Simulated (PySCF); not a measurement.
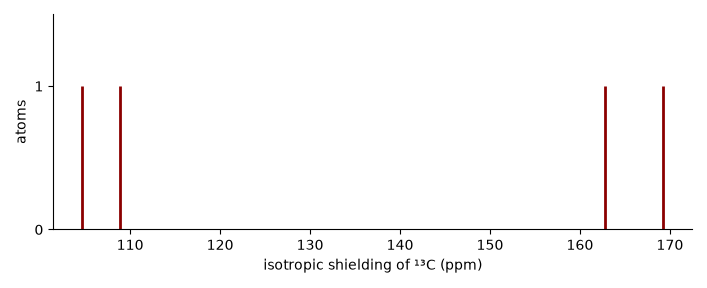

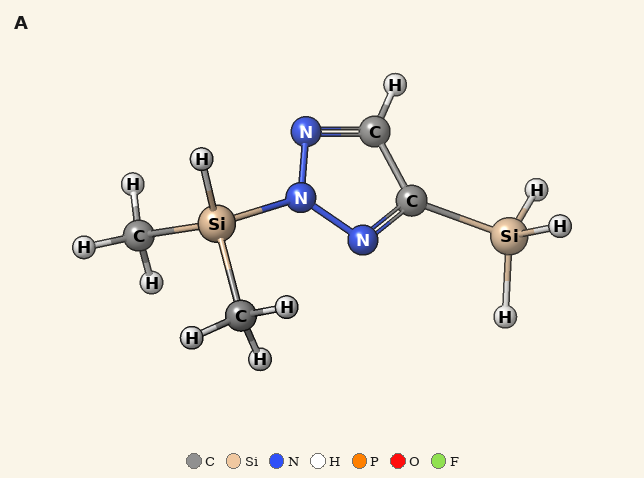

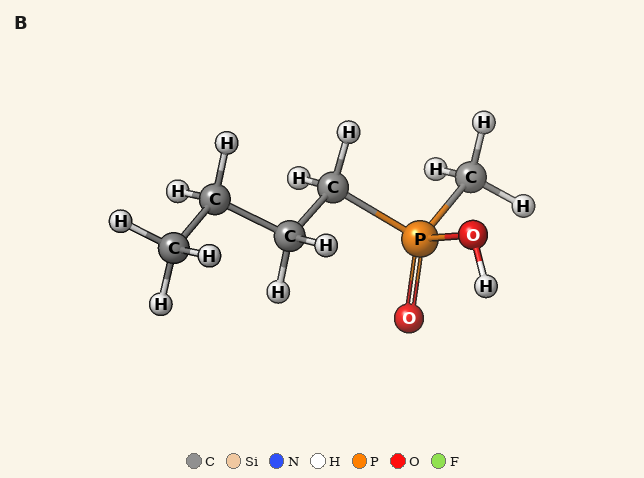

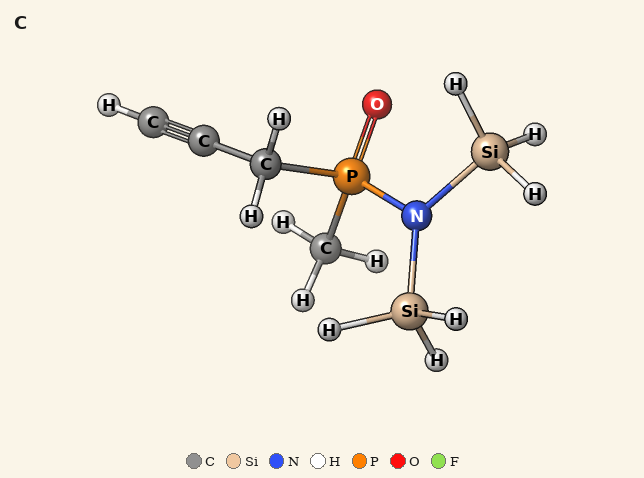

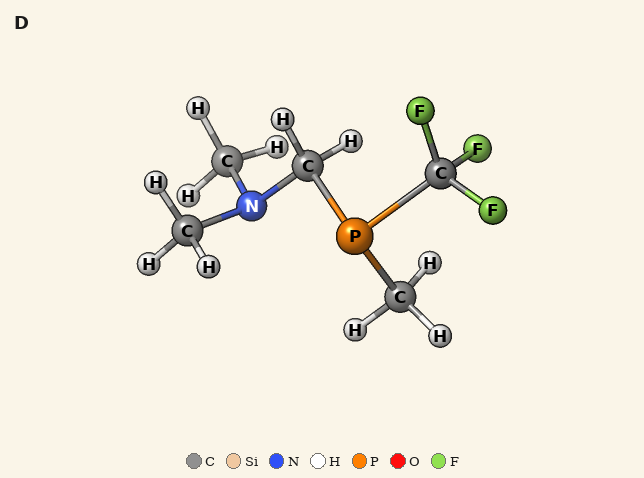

The sticks are computed shieldings of one of the molecules, for one fixed geometry (GFN2-xTB) with near-equal lines merged to their mean. Low shielding means a high chemical shift. Method: GIAO PBE0/pcSseg-1 NMR shielding, non-relativistic, gas phase (PySCF 2.14.0).

### Match the spectrum to a structure.

C, `C#CC[P@@](C)(=O)N([SiH3])[SiH3]`. Its 4 C atoms give lines at 104.7, 108.9, 162.7, 169.3 ppm.

The geometry is semi-empirical. Around P, Si such bond lengths and angles can be off by a tenth of an ångström or more and by several degrees, and values that hang on the shape move with them.

Time and hardware: 4 timed runs behind this (PBE0/pcSseg-1 NMR shielding; inputs of 20 to 21 atoms) needed 1.7 to 2.3 min of wall time each, on one thread (processor not recorded).
